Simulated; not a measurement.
# What KCaF3 (model cell, started as cubic perovskite with Ca in the octahedra) distorts into, part 3 of 3

Aim: this structure of KCaF3 (model cell, started as cubic perovskite with Ca in the octahedra) is to be tested for unstable modes, and one is followed downhill.

DFT LDA, scalar-relativistic, plane waves, PAW.

So far. Step 5 (Energy along the mode, all amplitudes (two of the runs …): The lowest of the steps tried is the last one, at 0.6 Å, 24.6 meV/atom below the parent; the bottom of the well need not coincide with a step. Step 7 (The new phase in its own primitive cell): The largest force component left is 0.051 meV/Å and the pressure is -0.002 GPa, within the tolerances set. The cell now holds 15.44 Å³/atom. The relaxed cell has a = 5.945, c = 8.735 Å (conventional setting).

The structure was built from a prototype and need not be the compound's stable phase.

### Step 8. Modes of the new phase, k-mesh 6×6×6

A relaxed structure may still be a saddle point, so its zone-centre modes are computed. The response to a homogeneous field gives the Born charges and the dielectric tensor.

Contents of input.yaml:

```yaml
crystal:
  lattice:
    - [-2.972585008, 2.972585008, 4.367682538]
    - [2.972585008, -2.972585008, 4.367682538]
    - [2.972585008, 2.972585008, -4.367682538]
  atoms:
    - { symbol: K, position: [0.75, 0.25, 0.5] }
    - { symbol: K, position: [0.25, 0.75, 0.5] }
    - { symbol: Ca, position: [0.0, 0.0, 0.0] }
    - { symbol: Ca, position: [0.5, 0.5, 0.0] }
    - { symbol: F, position: [0.1776821222, 0.6776821222, 0.8553642445] }
    - { symbol: F, position: [0.8223178778, 0.3223178778, 0.1446357555] }
    - { symbol: F, position: [0.25, 0.25, 0.0] }
    - { symbol: F, position: [0.75, 0.75, 0.0] }
    - { symbol: F, position: [0.3223178778, 0.1776821222, 0.5] }
    - { symbol: F, position: [0.6776821222, 0.8223178778, 0.5] }
kpoints:
  mp_grid: { grid: [6, 6, 6] }
hamiltonian:
  xc: lda
scf:
  occupations: { method: fixed }
output:
  eigenvalues: true
phonons:
  method: dfpt
  dielectric: true
  rigid_motions: translations
```

Started as:

```console
> dft run input.yaml --threads 4 --pin off --max-ram 14336MiB --backend cpu --events-out ev --progress --plain --runs-dir out
```

Numbers of over 12 decimals in the logs are rounded to 6 here.

The log of the run:

```text
[...]
Crystal: 10 atoms, lattice volume = 154.376 Å³
Basis set: ecut = 420 eV, 3027 PW (Γ), exchange–correlation on 96×96×96 points (8 copies of the dense FFT grid, shifted against one another)
Bands: 50, of which v1, the nominal top of the filled ones, is band 40 counted from 1 (39 counted from 0)
Symmetry: 16 space group operations
k-points: 112 of 216 (irreducible under 1 space group operation, time reversal used)
[...]
SCF iter   1: F=—  HF=-11318.693269 eV  |F-HF|=—  |Δ(HF+E_count)|=         —  Δρ=1.81e-2  dr2=3.67e-1  ethr=1.77e-3  ⟨swp⟩=5.7  Hψ=20921  notcnv=0  defer=709
[...]
SCF iter   9: F=-11318.588992 eV  HF=-11318.588992 eV  |F-HF|=1.82e-12  |Δ(HF+E_count)|=  1.24e-10  Δρ=1.60e-7  dr2=4.24e-11  ethr=1.00e-12  ⟨swp⟩=14.9  Hψ=41317  notcnv=0
SCF 1 converged in 9 iterations: F = -11318.588992 eV  dr2 = 4.24e-11
[...]
NSCF: frozen V_eff on 4 k-points
DFPT response loops at Γ: preconditioner auto → none (the input reference at scf.mixing.eps_inf says where Resta's filter doesn't serve); β = 0.50; Broyden in place of MSR1
SCF converged after 9 iterations
Free energy (F): -11318.588992 eV
[...]
Internal energy: -11318.588992 eV  (E = F + TS)
E sigma→0 (E₀):  -11318.588992 eV
Fermi energy:    1.826841 eV
[...]
--- Band table (eV; the first three rows and the last of 112) ---
  k-point 0: bands = [... 36 lower, 1.7158, 1.7158, 1.8268, 1.8268, 8.4965, 10.8233, 10.8233, 10.8857, ... 6 higher]
  k-point 1: bands = [... 36 lower, 1.6451, 1.7115, 1.7232, 1.7800, 8.9159, 10.9224, 10.9684, 11.0144, ... 6 higher]
  k-point 2: bands = [... 36 lower, 1.6002, 1.6456, 1.6879, 1.7304, 9.9397, 11.1603, 11.1625, 11.2322, ... 6 higher]
  k-point 111: bands = [... 36 lower, 1.3806, 1.6104, 1.8241, 1.8241, 10.2984, 11.1191, 11.1191, 11.4569, ... 6 higher]
--- Phonons (Γ-DFPT): 8 representative perturbations + reference, on 112 of 216 k-points (Σ response iterations 29) ---
  k mesh reduced under 1 symmetry operation, with k and −k counted as one. Each operation leaves every solved perturbation unchanged. A smaller set is not considered because the run solves the response to a homogeneous field
  ASR residual: 9.175e-5 → 0.000e0 eV/Å²; symmetrization residual: 1.583e-5 eV/Å²
  ASR residual per site (eV/Å²): 4.30e-5 4.30e-5 9.17e-5 9.17e-5 7.47e-5 7.47e-5 1.25e-5 1.25e-5 7.47e-5 7.47e-5
  Γ frequencies (cm⁻¹): -64.56 -64.56 0.00 0.00 0.00 57.63 57.63 117.05 117.05 130.72 130.72 145.31 151.80 158.44 179.42 179.42 182.30 192.63 198.99 198.99 243.82 311.99 314.16 314.16 375.67 388.08 416.08 416.08 438.48 479.15
  ε∞ (high-frequency dielectric tensor):
        2.165484     0.000000     0.000000
        0.000000     2.165484     0.000000
        0.000000     0.000000     2.199148
  softest optical mode at Γ: -64.56 cm⁻¹; the repairs (sum rule, projections) moved no ω² at Γ by more than (2.83 cm⁻¹)²
  Born effective charges Z* (e; rows j = field, columns β = displacement):
    site 0:
         1.12392    0.00000    0.00000
         0.00000    1.12392    0.00000
        -0.00000    0.00000    1.28266
    site 1:
         1.12392    0.00000    0.00000
         0.00000    1.12392   -0.00000
        -0.00000    0.00000    1.28266
    site 2:
         2.35077    0.05968    0.00000
        -0.05968    2.35077    0.00000
         0.00000    0.00000    2.33954
    site 3:
         2.35077   -0.05968    0.00000
         0.05968    2.35077    0.00000
        -0.00000   -0.00000    2.33954
    site 4:
        -1.27584    0.32313    0.00000
         0.32313   -1.27584    0.00000
        -0.00000    0.00000   -0.97295
    site 5:
        -1.27584    0.32313    0.00000
         0.32313   -1.27584    0.00000
         0.00000   -0.00000   -0.97295
    site 6:
        -0.92302    0.00000    0.00000
         0.00000   -0.92302    0.00000
        -0.00000    0.00000   -1.67630
    site 7:
        -0.92302    0.00000   -0.00000
         0.00000   -0.92302   -0.00000
        -0.00000    0.00000   -1.67630
    site 8:
        -1.27584   -0.32313    0.00000
        -0.32313   -1.27584    0.00000
        -0.00000   -0.00000   -0.97295
    site 9:
        -1.27584   -0.32313    0.00000
        -0.32313   -1.27584    0.00000
        -0.00000   -0.00000   -0.97295
  Z* charge neutrality: 5.415e-6 e pre-enforcement
  k-mesh period / interband length: 35.7 Å / 0.90 Å = 39.76 at k = (0.0000, 0.0000, 0.0000), direct gap 6.670 eV — 14 or more, which is no proof of convergence
  optical modes at Γ without the LO–TO term, one row a degenerate level:
      ω (cm⁻¹)  modes    IR ((D/Å)²/amu)
        -64.56      2             0.0000
         57.63      2             6.2953
        117.05      2             0.0000
        130.72      2             2.0048
        145.31      1             0.0000
        151.80      1             0.0000
        158.44      1             3.8560
[...]
optical modes at Γ + LO–TO along q̂ = [1.0000, 0.0000, 0.0000]:
      ω (cm⁻¹)  modes    IR ((D/Å)²/amu)
[...]
optical modes at Γ + LO–TO along q̂ = [0.0000, 1.0000, 0.0000]:
      ω (cm⁻¹)  modes    IR ((D/Å)²/amu)
[...]
optical modes at Γ + LO–TO along q̂ = [0.0000, 0.0000, 1.0000]:
      ω (cm⁻¹)  modes    IR ((D/Å)²/amu)
[...]
179.42      2             4.8424
        182.30      1             0.0000
        198.99      2             0.0000
        243.82      1             0.0000
        255.37      1             2.9564
        311.99      1             0.0000
        314.16      2             2.0795
        375.67      1             0.0000
        388.08      1             0.0000
        416.08      2            21.4581
        479.15      1             0.0000
        531.99      1            16.6105
```

Elapsed: 6.7 min, on 4 threads of Arm Neoverse V1, shared host; peak memory 3.3 GiB.

This step gave:

```yaml
sum_rule_residual_before_enforcement: 9.17e-5 eV/Å²
miss_of_the_charge_sum_rule: 5.42e-6 e
point_group: 4/mmm
highest_optical_mode_at_the_zone_centre_no_lo_to_term: 479.1 cm⁻¹
lowest_optical_zone_centre_mode: -64.56 cm⁻¹
mean_high_frequency_dielectric_constant: 2.177
largest_born_charge_third_of_the_trace: 2.347 e
top_of_the_zone_centre_spectrum_with_the_field: 532.0 cm⁻¹
```

Without the LO-TO term. Patterns of degenerate modes are one choice out of their space. The modes at Γ (shares of kinetic energy by element, %) (negative means imaginary):

```csv
mode,frequency (cm⁻¹),symmetry,K %,Ca %,F %
1,-64.6,Eg,21,0,79
2,-64.6,Eg,21,0,79
3,0.0,acoustic,29,29,42
4,0.0,acoustic,29,29,42
5,0.0,acoustic,29,29,42
6,57.6,Eu,38,1,62
7,57.6,Eu,38,1,62
8,117.0,Eg,74,0,26
9,117.0,Eg,74,0,26
10,130.7,Eu,28,6,66
11,130.7,Eu,28,6,66
12,145.3,B2g,100,0,0
13,151.8,B1u,0,0,100
14,158.4,A2u,70,7,23
15,179.4,Eu,5,43,52
16,179.4,Eu,5,43,52
17,182.3,A1g,0,0,100
18,192.6,A2u,1,36,63
19,199.0,Eg,5,0,95
20,199.0,Eg,5,0,95
21,243.8,B2g,0,0,100
22,312.0,A1u,0,100,0
23,314.2,Eu,0,92,8
24,314.2,Eu,0,92,8
25,375.7,B1g,0,0,100
26,388.1,A2g,0,0,100
27,416.1,Eu,0,29,71
28,416.1,Eu,0,29,71
29,438.5,A2u,0,28,72
30,479.1,A2g,0,0,100
```

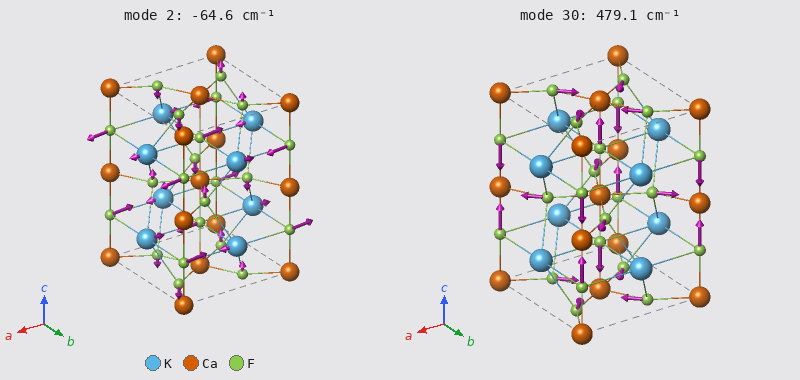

Displacement patterns of modes 2 and 30 at Γ; arrows are exaggerated. Some periodic images of atoms are drawn too.

Optical modes at the zone centre, without and with the macroscopic field of the longitudinal modes; each column is sorted by frequency, so a row need not hold one and the same mode. Modes with and without the field, by row:

```csv
rank among optical modes,no field (cm⁻¹),"q along (1, 0, 0) (cm⁻¹)","q along (0, 0, 1) (cm⁻¹)"
1,-64.6,-64.6,-64.6
2,-64.6,-64.6,-64.6
3,57.6,57.6,57.6
4,57.6,99.3,57.6
5,117,117,117
6,117,117,117
7,130.7,130.7,130.7
8,130.7,144.1,130.7
9,145.3,145.3,145.3
10,151.8,151.8,151.8
11,158.4,158.4,172.6
12,179.4,179.4,179.4
13,179.4,182.3,179.4
14,182.3,192.6,182.3
15,192.6,199,199
16,199,199,199
17,199,217.9,243.8
18,243.8,243.8,255.4
19,312,312,312
20,314.2,314.2,314.2
21,314.2,321.2,314.2
22,375.7,375.7,375.7
23,388.1,388.1,388.1
24,416.1,416.1,416.1
25,416.1,438.5,416.1
26,438.5,479.1,479.1
27,479.1,510,532
```

Born charge (rows field, columns displacement) (e), principal values of the symmetric part by kind of site:

```csv
atom,atoms with these values,low,middle,high,mean
K1,2,1.12,1.12,1.28,1.18
Ca3,2,2.34,2.35,2.35,2.35
F5,4,-1.60,-0.97,-0.95,-1.17
F7,2,-1.68,-0.92,-0.92,-1.17
```

In full for F7:

```
-0.92  0.00  0.00
 0.00 -0.92  0.00
 0.00  0.00 -1.68
```

High-frequency dielectric tensor:

```
2.17 0.00 0.00
0.00 2.17 0.00
0.00 0.00 2.20
```

Transverse modes; imaginary modes are left out. Lines of the infrared spectrum (strongest = 100):

| position (cm⁻¹) | label | relative intensity |
| --- | --- | --- |
| 58 | Eu | 29 |
| 117 | Eg | 0.0 |
| 131 | Eu | 9.3 |
| 145 | B2g | 0.0 |
| 152 | B1u | 0.0 |
| 158 | A2u | 18 |
| 179 | Eu | 23 |
| 182 | A1g | 0.0 |
| 193 | A2u | 20 |
| 199 | Eg | 0.0 |
| 244 | B2g | 0.0 |
| 312 | A1u | 0.0 |
| 314 | Eu | 10 |
| 376 | B1g | 0.0 |
| 388 | A2g | 0.0 |
| 416 | Eu | 100 |
| 438 | A2u | 54 |
| 479 | A2g | 0.0 |

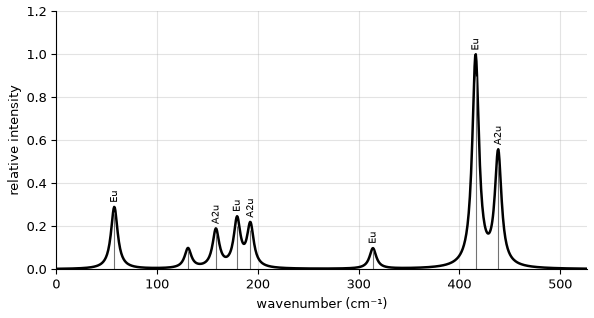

The infrared spectrum, broadened with Lorentzians of width 8 cm⁻¹; bars mark the lines.

Before it was imposed, the acoustic sum rule was missed by 9.2e-5 eV/Å² and the charge sum rule by 5.4e-6 e. Small misses are needed for a sound result but don't prove that mesh and cutoff are converged. The lowest optical mode is imaginary, 64.6i cm⁻¹, so the energy falls along it.

### Step 9. Results

```yaml
unstable_mode_of_the_parent: q = (-0.5, -0.5, -0.5), 113i cm⁻¹
depth_at_the_lowest_point_sampled: 24.6 meV/atom
largest_atomic_shift_at_that_point: 0.6 Å
space_group_reached_within_0p01_a: I4/mcm
energy_gained_over_the_parent_first_relaxation_on_the_mesh_of_the_frozen_mode: 33.5 meV/atom
volume_per_atom_phase_reached: 15.4 Å³
gap_on_the_k_mesh_phase_reached: 6.67 eV
lowest_optical_zone_centre_mode_phase_reached: -64.6 cm⁻¹
highest_optical_mode_at_the_zone_centre_no_lo_to_term_phase_reached: 479 cm⁻¹
```

What this shows: Along this mode the structure falls into I4/mcm, 33.5 meV/atom below the parent. At the parent's cell the well is 24.59 meV/atom deep on the steps tried, with its lowest point at a shift of 0.6 Å. That is the last step tried, so the steps alone don't bracket the bottom of the well. Relaxing atoms and cell changes the gain by +8.87 meV/atom against the lowest step (energies at zero smearing). The new phase still has an imaginary mode at the zone centre of its cell, so it is a saddle point on the way to a lower structure. Of the 5 patterns followed to their end from this parent, this one ends 3.55 meV/atom above the lowest, Imma. Another end point lies within 1 meV/atom; how such a difference moves with mesh and cutoff was not tested. Each path keeps the symmetry of its pattern, so a lower phase may lie along a pattern not tried. The starting cell was built on a prototype and not taken from a measurement, so the phase need not exist.

[Logs are printed without paths, hosts, clocks, repeated set-up lines and the standing remarks that a program may print on its own settings, such as how far it seeks lower states.]

[Hosts, paths, dates, database ids (printed as entryN), source tags and the programs' standing remarks are cut or masked in the printed files.]
